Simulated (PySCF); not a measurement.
# C2HO (ethynyloxy radical) at 6 levels

Wanted: a comparison of 6 runs (U-r2SCAN/STO-6G, UB2PLYP/STO-6G, UPBE/STO-6G, UMP2/STO-6G, UCISD/STO-6G, UCCSD(T)/STO-6G) of C2HO (ethynyloxy radical). Input form: a Python script.

The results are computed with PySCF 2.14.0.

2 further runs of the same task are left out: 2 set aside as unsound or not needed.

### 1 The system as given

The species is C2HO (4 atoms), meant as a doublet with charge 0. As SMILES, `C#C[O]`. Geometry: relaxed at PBE0-D4/def2-TZVP.

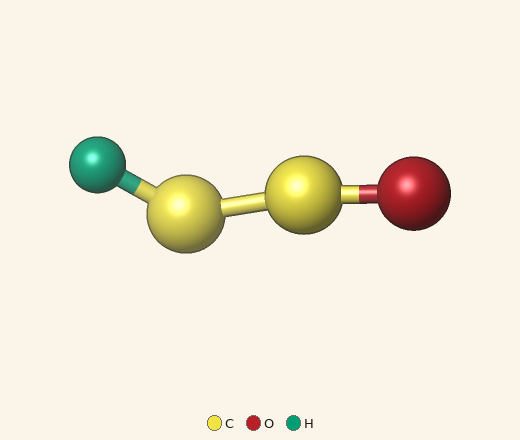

Viewed from a chosen angle; carbon yellow, oxygen red, hydrogen teal.

### 2 The energy at U-r2SCAN/STO-6G (run 1)

input.py reads:

```python
# C#C[O]
from pyscf import gto, dft

mol = gto.M(
    atom='C -0.562500 0.217400 -0.417800; C 0.342300 -0.396600 0.262400; O 1.068800 -1.106500 0.836800; H -0.793100 1.225500 -0.701600',
    verbose=3,
    spin=1,
    max_memory=1860,
    basis='sto-6g',
)

ks = dft.UKS(mol, xc='r2scan')
ks.conv_tol = 1e-10
ks.grids.level = 5
ks.kernel()
if not ks.converged:
    ks = ks.newton().run(ks.mo_coeff, ks.mo_occ)

etot = ks.e_tot
print('Final energy', etot)
```

On the command line:

```sh
$ OMP_NUM_THREADS=1 python input.py
```

Standard output:

```text
converged SCF energy = -151.31584272209  <S^2> = 0.76452184  2S+1 = 2.0144695
Final energy -151.3158427220904
```

It took 6.9 s on 1 thread of Arm Neoverse V1, shared host; peak memory 0.2 GiB.

### 3 A single-point energy at UB2PLYP/STO-6G (run 2)

start.xyz reads:

```xyz
4
C2HO
C     -0.562500     0.217400    -0.417800
C      0.342300    -0.396600     0.262400
O      1.068800    -1.106500     0.836800
H     -0.793100     1.225500    -0.701600
```

calc.py reads:

```python
# C#C[O]
from pyscf import gto, dft, mp

mol = gto.M(
    atom='start.xyz',
    verbose=3,
    spin=1,
    basis='sto-6g',
    max_memory=1860,
)

myscf = dft.UKS(mol, xc='0.53*HF + 0.47*B88, 0.73*LYP')
myscf.grids.level = 5
myscf.conv_tol = 1e-10
myscf.kernel()
if not myscf.converged:
    myscf = myscf.newton().run(myscf.mo_coeff, myscf.mo_occ)

pt = mp.MP2(myscf, frozen=3).run()
etot = myscf.e_tot + 0.27 * pt.e_corr
print('PT2 part  %.8f' % (0.27 * pt.e_corr))
print(f'total energy: {etot:.8f} hartree')
```

On the command line:

```sh
$ OMP_NUM_THREADS=1 python calc.py
```

Standard output:

```text
WARN: HOMO -0.171138390784465 >= LUMO -0.171138390784464

converged SCF energy = -151.083971190023  <S^2> = 0.80436653  2S+1 = 2.053647
E(UMP2) = -151.320845310239  E_corr = -0.236874120216938
E(SCS-UMP2) = -151.317193819406  E_corr = -0.233222629383067
PT2 part  -0.06395601
total energy: -151.14792720 hartree
```

It took 5.4 s on 1 thread of Arm Neoverse V1, shared host; peak memory 0.19 GiB.

Runs 3 to 5 aren't shown in full; the table further down has their settings and results.

### 4 The energy at UCCSD(T)/STO-6G (run 6)

run.py reads:

```python
# C#C[O]
from pyscf import gto, cc

mol = gto.M(
    atom='C -0.562500 0.217400 -0.417800; C 0.342300 -0.396600 0.262400; O 1.068800 -1.106500 0.836800; H -0.793100 1.225500 -0.701600',
    verbose=4,
    spin=1,
    charge=0,
    max_memory=1860,
    basis='sto-6g',
)

mf = mol.UHF()
mf.conv_tol = 1e-10
mf.kernel()
if not mf.converged:
    mf = mf.newton().run(mf.mo_coeff, mf.mo_occ)

mycc = cc.CCSD(mf, frozen=3)
mycc.kernel()
e_t = mycc.ccsd_t()
energy = mycc.e_tot + e_t
print(f'total energy: {energy:.8f} hartree')
```

On the command line:

```sh
$ OMP_NUM_THREADS=1 python run.py
```

Standard output:

```text
PySCF version 2.14.0

[INPUT] num. atoms = 4
[INPUT] num. electrons = 21
[INPUT] charge = 0
[INPUT] spin (= nelec alpha-beta = 2S) = 1
[INPUT] symmetry False subgroup None
[INPUT] Mole.unit = angstrom
[INPUT] Symbol           X                Y                Z      unit          X                Y                Z       unit  Magmom
[INPUT]  1 C     -0.562500000000   0.217400000000  -0.417800000000 AA   -1.062970945068   0.410826459480  -0.789527574843 Bohr   0.0
[INPUT]  2 C      0.342300000000  -0.396600000000   0.262400000000 AA    0.646853252439  -0.749465381003   0.495864135086 Bohr   0.0
[INPUT]  3 O      1.068800000000  -1.106500000000   0.836800000000 AA    2.019739281935  -2.090981956831   1.581322821036 Bohr   0.0
[INPUT]  4 H     -0.793100000000   1.225500000000  -0.701600000000 AA   -1.498741789393   2.315859365654  -1.325831848995 Bohr   0.0

nuclear repulsion = 52.6043096333968
number of shells = 10
number of NR pGTOs = 96
number of NR cGTOs = 16
basis = sto-6g
ecp = {}

[... 105 lines left out ...]
converged SCF energy = -150.544522300777  <S^2> = 1.2243409  2S+1 = 2.4284488
[... 12 lines left out ...]
Init t2, MP2 energy = -0.130908522178579
[... 19 lines left out ...]
UCCSD converged
[... 2 lines left out ...]
total energy: -150.73803645 hartree
```

Wall time 1.3 s (1 thread of Arm Neoverse V1, shared host); peak memory 0.12 GiB.

### 5 Overview of the runs

| run | level | frozen core orbitals | integration grid | energy (Eh) | dipole moment (D) of the reference | HOMO energy (eV) | LUMO energy (eV) | wall time |
| --- | --- | --- | --- | --- | --- | --- | --- | --- |
| 1 | U-r2SCAN/STO-6G | – | 5 | -151.315843 | 1.05 | -3.52 | -2.27 | 6.9 s |
| 2 | UB2PLYP/STO-6G | 3 | 5 | -151.147927 | 1.11 | -5.51 | 0.95 | 5.4 s |
| 3 | UPBE/STO-6G | – | 5 | -151.199249 | 1.01 | -3.26 | -2.69 | 4.5 s |
| 4 | UMP2/STO-6G | 3 | – | -150.675431 | 1.08 | -6.98 | 5.54 | 1 s |
| 5 | UCISD/STO-6G | 3 | – | -150.711952 | 1.08 | -6.98 | 5.54 | 1.1 s |
| 6 | UCCSD(T)/STO-6G | 3 | – | -150.738036 | 1.08 | -6.98 | 5.54 | 1.3 s |

### 6 What came out

| quantity | value |
| --- | --- |
| run 6: total energy | -150.73804 Eh |
| run 6: dipole moment (Hartree–Fock density) | 1.08 D |
| run 6: HOMO energy (Hartree–Fock orbitals) (highest over α and β) | -6.98 eV |
| run 6: LUMO energy (Hartree–Fock orbitals) (lowest over α and β) | 5.54 eV |
| run 6: correlation energy (3 core orbitals frozen) | -193.5 mEh |
| run 6: (T) correction | -6.43 mEh |
| run 6: ⟨S²⟩ of the reference determinant | 1.224 |
| run 6: T1 diagnostic | 0.061 |

Over runs 1, 2, 3 the dipole moment (its size) runs from 1.01 D (UPBE/STO-6G) to 1.11 D (UB2PLYP/STO-6G). A double hybrid's value is that of its SCF part. Totals of different functionals can't be ranked against each other. In runs 1, 2, 3, 4, 5, 6 the basis is minimal, so the values are rough. Spin contamination of the reference: run 4 ⟨S²⟩ = 1.22, run 5 ⟨S²⟩ = 1.22, run 6 ⟨S²⟩ = 1.22. All runs together took 20 s, the longest 6.9 s.
